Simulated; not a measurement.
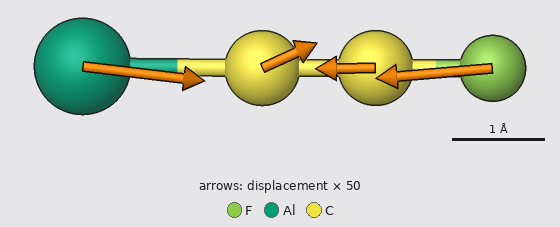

A relaxation of AlC2F. The starting structure is drawn; orange arrows show the displacements, 50 times their true length. The two geometries are superimposed by the best rigid fit.

A ball-and-stick model, seen face on.



These are results of RKS PBE0-D4/def2-TZVP, not measurements. Set-up: force threshold 0.005 eV/Å; at most 200 steps.

Question: What happened in the run?

Answer: The energy falls by 0.84 kcal/mol in 4 geometry steps. Largest force component: 2.1 eV/Å at the start, 0.00017 eV/Å at the end. The atom that moves furthest after the best rigid fit is the Al atom (0.027 Å). By element the largest moves are Al 0.027 Å, F 0.026 Å, C 0.014 Å. Near-neighbour distances that change, for instance: C–C 1.241 → 1.216 Å, Al–C 1.968 → 1.953 Å, C–F 1.280 → 1.268 Å. The run took 17 s on 2 threads of Intel Xeon Platinum 8259CL @ 2.50GHz (shared host).
